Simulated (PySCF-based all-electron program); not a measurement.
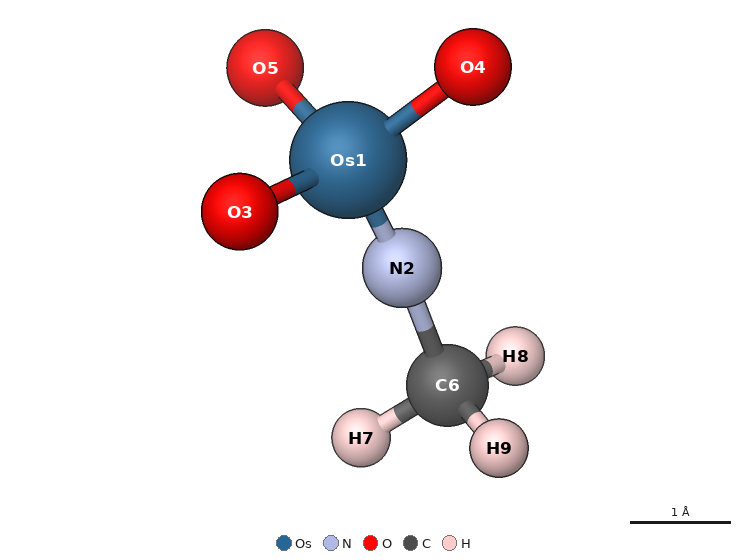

Simulated data, not a measurement (program: PySCF-based all-electron program).

The view is orthographic, and the bar gives the scale. The species is neutral and a spin singlet. Geometry: a fixed input geometry, not necessarily a minimum.

Write Cartesian coordinates in Å in the frame of the picture: x to the right, y up, z towards the viewer, origin at the mean of the atomic positions.

```xyz
9
CH3NO3Os
Os  -0.47   1.07   0.60
N    0.08  -0.01   0.00
O   -1.56   0.56   1.82
O    0.79   2.01   1.30
O   -1.30   2.00  -0.58
C    0.53  -1.19  -0.66
H   -0.34  -1.72  -1.07
H    1.21  -0.90  -1.47
H    1.05  -1.82   0.07
```
